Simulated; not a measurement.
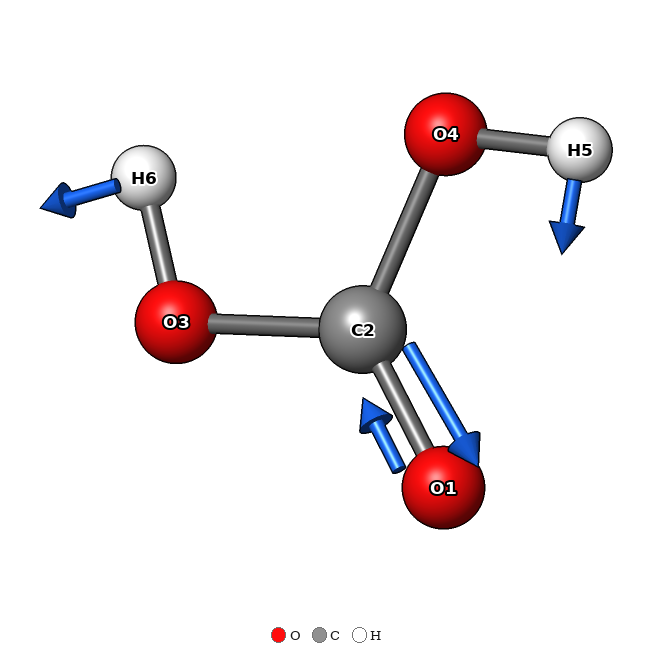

The arrows show one normal mode. Harmonic vibrations computed with RKS PBE0-D4/def2-TZVP at a stationary point of the same level.

Question: Estimate its harmonic wavenumber.

Answer: 1918 cm⁻¹; it is mode 10 of 12 counted from the lowest.

The PBE0-D4/def2-TZVP vibrational analysis behind this (6 atoms in its input) took 19 s of wall time on 4 threads of Arm Neoverse V2. The host was shared, and the program was a development build.
